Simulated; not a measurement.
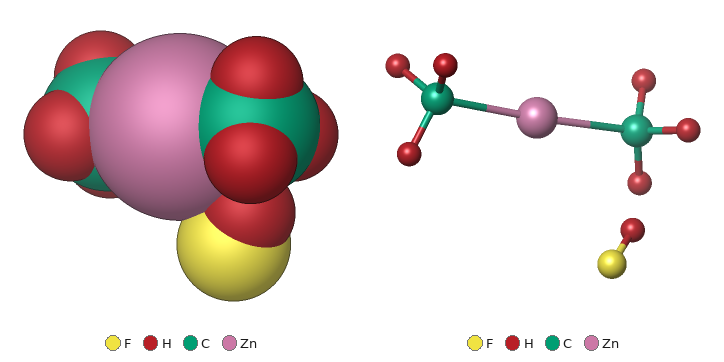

The same structure drawn twice, from different directions.

Computed geometry: PBE0-D4/def2-TZVP optimisation. No frequency run is at hand to confirm it as a minimum.

Count the atoms of each element.

Answer. C2H7FZn, 11 atoms: 2 carbon, 7 hydrogen, 1 fluorine and 1 zinc. Judged by distances it falls into 2 fragments: HF, C2H6Zn.

How many bonds of each kind are drawn?

Answer. 6 C–H, 2 C–Zn, 1 F–H.

What is its SMILES?

Answer. F.[CH3][Zn][CH3]

Run time: the PBE0-D4/def2-TZVP relaxation behind this took 29 s (wall time) on one NVIDIA H100 GPU, with 2 threads (processor not recorded). Shared GPU; development build.
